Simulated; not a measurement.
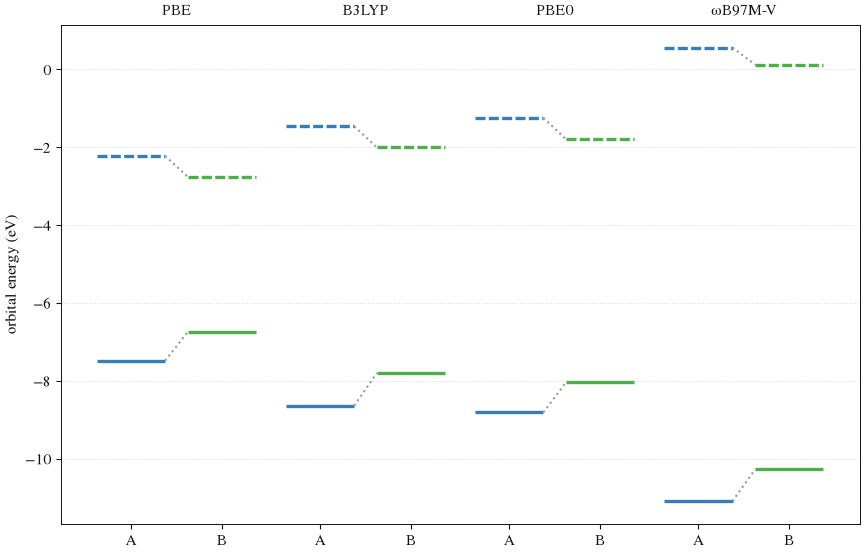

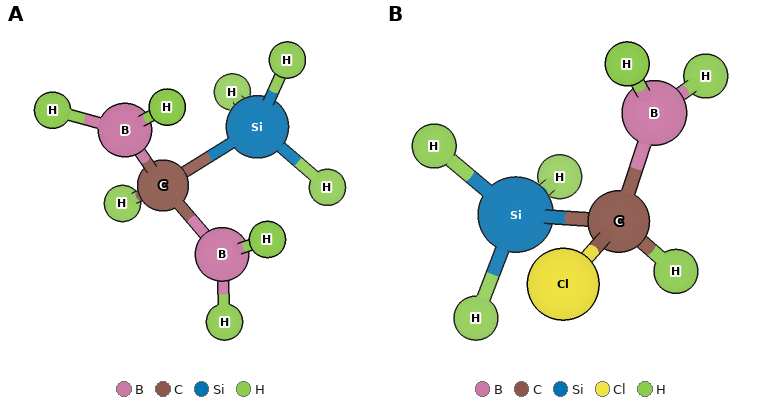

One change: A, CH₈B₂Si (SMILES BC(B)[SiH3]), becomes B, CH₆BClSi (SMILES B[C@H]([SiH3])Cl). BH₂ on C is replaced by Cl. HOMO (solid) and LUMO (dashed) computed in def2-TZVPP at PBE0-D4/def2-TZVP geometries, both minima by their frequencies, gas phase. Empty levels above zero depend strongly on the basis.

What does the change do to HOMO and LUMO?

PBE: the HOMO rises by 0.74 eV, the LUMO falls by 0.54 eV, and the separation goes from 5.26 to 3.98 eV. B3LYP: the HOMO rises by 0.84 eV, the LUMO falls by 0.54 eV, and the separation goes from 7.18 to 5.79 eV. PBE0: the HOMO rises by 0.77 eV, the LUMO falls by 0.55 eV, and the separation goes from 7.57 to 6.24 eV. ωB97M-V: the HOMO rises by 0.82 eV, the LUMO falls by 0.44 eV, and the separation goes from 11.65 to 10.39 eV.

Do the functionals agree on the effect?

They agree on the direction for both levels; the HOMO shift lies between 0.74 and 0.84 eV and the LUMO shift between −0.55 and −0.44 eV, while the separations themselves differ by up to 6.4 eV between functionals.
